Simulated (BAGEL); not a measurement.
**KNH2 (SMILES [NH2][K]): NEVPT2(8,10)/6-31G(d) (density fitting with qzvpp-jkfit, spherical functions)**

Aim: the energy change on altering one bond length of KNH2 at NEVPT2(8,10)/6-31G* (density fitting with qzvpp-jkfit, spherical functions), from 2 runs. 

The results are computed with BAGEL 1.2.2.

5 further runs of the same task are left out: 2 that didn't finish, 3 set aside as unsound or not needed. Runs told in other sessions of the task aren't counted.

**1. The system as given**

The species is KNH2 (4 atoms), meant as a singlet with charge 0. SMILES: `[NH2][K]`. Geometry: relaxed at PBE0-D4/def2-TZVP.

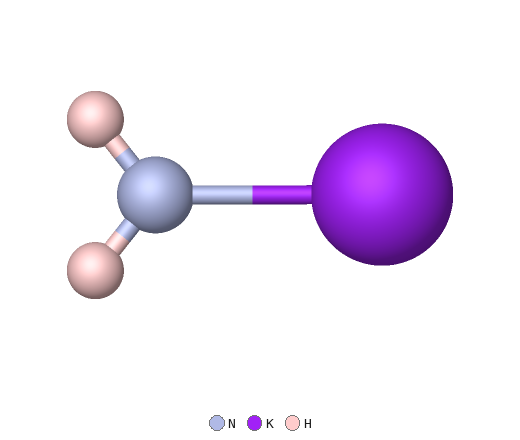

Viewed from a chosen angle; nitrogen light blue, potassium purple, hydrogen pink.

**2. A single-point energy at NEVPT2(8,10)/6-31G(d) (density fitting with qzvpp-jkfit, spherical functions)**

Input file nevpt2.json:

```json
{ "bagel": [

{
  "title": "molecule",
  "basis": "6-31gs.json",
  "df_basis": "qzvpp-jkfit",
  "angstrom": true,
  "geometry": [
    { "atom": "N", "xyz": [   -0.218900,    0.035500,   -0.153100 ] },
    { "atom": "K", "xyz": [    1.762300,   -0.394400,    1.107100 ] },
    { "atom": "H", "xyz": [   -1.148700,   -0.357700,   -0.023700 ] },
    { "atom": "H", "xyz": [   -0.339300,    0.656400,   -0.950600 ] }
  ]
},
{
  "title": "hf"
},
{
  "title": "nevpt2",
  "nstate": 1,
  "nact": 10,
  "nclosed": 10,
  "maxiter": 200,
  "natocc": true,
  "ncore": 6
},
{
  "title": "print",
  "file": "orbitals.molden",
  "orbitals": true
}

]}
```

The basis set 6-31G* is read from a file made from the Basis Set Exchange's data (not shown).

Started as:

```sh
$ BAGEL_NUM_THREADS=1 BAGEL nevpt2.json > nevpt2.out
```

Standard output:

```text
* using 1 threads per process

  ===============================================================
  ===============================================================

  *** Geometry ***

  { "atom" : "N", "xyz" : [     -0.413661,      0.067085,     -0.289317 ] },
  { "atom" : "K", "xyz" : [      3.330264,     -0.745308,      2.092116 ] },
  { "atom" : "H", "xyz" : [     -2.170728,     -0.675955,     -0.044787 ] },
  { "atom" : "H", "xyz" : [     -0.641184,      1.240416,     -1.796374 ] },

  Number of auxiliary basis functions:      273

  Since a DF basis is specified, we compute 2- and 3-index integrals:
    o Being stored without compression. Storage requirement is 0.005 GB

  Number of basis functions:       50
  Number of electrons      :       28

    * METHOD: MOLECULE                             0.06

  *** RHF ***

  === Nuclear Repulsion ===
    43.5332907805

[... 8 lines left out ...]
    * SCF iteration converged.
[... 1 line left out ...]
    * Permanent dipole moment:
[... 23 lines left out ...]
    * Second-order optimization converged. *

     guess   0:   closed 1111......           open ..........

  === FCI iteration ===

      0  0      -654.69573316     2.84e-03      0.03
      1  0      -654.81937517     1.07e-03      0.03
      2  0      -654.83280271     3.13e-04      0.03
[... 10 lines of this table left out ...]
     13  0 *    -654.83398430     8.53e-11      0.03

     * ci vector, state   0, <S^2> = -0.0000
       2222......    -0.9712328672
       222.2.....     0.0814185402
       2.22.2....     0.0643956722
       22.2..2...     0.0542122720

  === DF-NEVPT2 calculation ===

    * 3-index integral transformation done
    * assembly done

      NEVPT2 correlation energy:   -0.1670610752      0.07

          (+0)     -0.1111325678
          (+0)'    -0.0015698577
          (+1)     -0.0025264666
          (+1)'    -0.0001321466
          (+2)     -0.0000629595
          (-1)     -0.0028731870
          (-1)'    -0.0285233543
          (-2)     -0.0202405356

      NEVPT2 total energy:       -655.0010453767

    * METHOD: NEVPT2                              99.35

    * METHOD: PRINT                                0.00

  ===============================================================
```

Wall time 100 s (1 thread of Intel Xeon 6975P-C (Granite Rapids), shared host); peak memory 4.2 GiB.

**3. The distorted shape at the same level**

Input file input.json:

```json
{ "bagel": [

{
  "title": "molecule",
  "basis": "6-31gs.json",
  "df_basis": "qzvpp-jkfit",
  "angstrom": true,
  "geometry": [
    { "atom": "N", "xyz": [      -0.182781,      -0.150767,       0.086146 ] },
    { "atom": "K", "xyz": [       1.798419,      -0.580667,       1.346346 ] },
    { "atom": "H", "xyz": [      -1.112581,      -0.543967,       0.215546 ] },
    { "atom": "H", "xyz": [      -0.339300,       0.656400,      -0.950600 ] }
  ]
},

{ "title": "hf", "charge": 0 },

{
  "title": "nevpt2",
  "nstate": 1,
  "nact": 10,
  "nclosed": 10,
  "charge": 0,
  "nspin": 0,
  "maxiter": 200,
  "natocc": true,
  "ncore": 6
},

{ "title": "print", "file": "orbitals.molden", "orbitals": true }

]}
```

The basis set 6-31G* is read from a file made from the Basis Set Exchange's data (not shown).

Started as:

```sh
$ BAGEL_NUM_THREADS=1 BAGEL input.json > input.out
```

Standard output:

```text
* using 1 threads per process

  ===============================================================
  ===============================================================

  *** Geometry ***

  { "atom" : "N", "xyz" : [     -0.345406,     -0.284908,      0.162792 ] },
  { "atom" : "K", "xyz" : [      3.398519,     -1.097302,      2.544225 ] },
  { "atom" : "H", "xyz" : [     -2.102473,     -1.027949,      0.407323 ] },
  { "atom" : "H", "xyz" : [     -0.641184,      1.240416,     -1.796374 ] },

  Number of auxiliary basis functions:      273

  Since a DF basis is specified, we compute 2- and 3-index integrals:
    o Being stored without compression. Storage requirement is 0.005 GB

  Number of basis functions:       50
  Number of electrons      :       28

    * METHOD: MOLECULE                             0.05

  *** RHF ***

  === Nuclear Repulsion ===
    42.4104711422

[... 8 lines left out ...]
    * SCF iteration converged.
[... 1 line left out ...]
    * Permanent dipole moment:
[... 23 lines left out ...]
    * Second-order optimization converged. *

     guess   0:   closed 1111......           open ..........

  === FCI iteration ===

      0  0      -654.64978601     2.80e-03      0.03
      1  0      -654.77828091     1.17e-03      0.03
      2  0      -654.79655661     4.03e-04      0.03
[... 12 lines of this table left out ...]
     15  0 *    -654.79880989     3.93e-11      0.03

     * ci vector, state   0, <S^2> = 0.0000
       2222......     0.9634509792
       222.2.....    -0.1380999154
       22.2.2....    -0.0824163307
       2.22..2...    -0.0725147412

  === DF-NEVPT2 calculation ===

    * 3-index integral transformation done
    * assembly done

      NEVPT2 correlation energy:   -0.1672028738      0.07

          (+0)     -0.1109267528
          (+0)'    -0.0016355352
          (+1)     -0.0026241541
          (+1)'    -0.0001459988
          (+2)     -0.0000668667
          (-1)     -0.0027609178
          (-1)'    -0.0298902685
          (-2)     -0.0191523801

      NEVPT2 total energy:       -654.9660127681

    * METHOD: NEVPT2                              96.45

    * METHOD: PRINT                                0.00

  ===============================================================
```

It took 97 s on 1 thread of Intel Xeon 6975P-C (Granite Rapids), shared host; peak memory 4.2 GiB.

**4. Summary of results**

At NEVPT2(8,10)/6-31G* (density fitting with qzvpp-jkfit, spherical functions), 6 core orbitals frozen:

| quantity | value |
| --- | --- |
| first shape: total energy | -655.00105 Eh |
| distorted shape: total energy | -654.96601 Eh |
| energy change with the N1–H4 bond stretched from 1.018 to 1.323 Å | 0.953 eV |

With the N1–H4 bond stretched from 1.018 to 1.323 Å the energy rises by 0.95 eV (92.0 kJ/mol). The first shape isn't relaxed at this level, so the change isn't measured from a minimum.
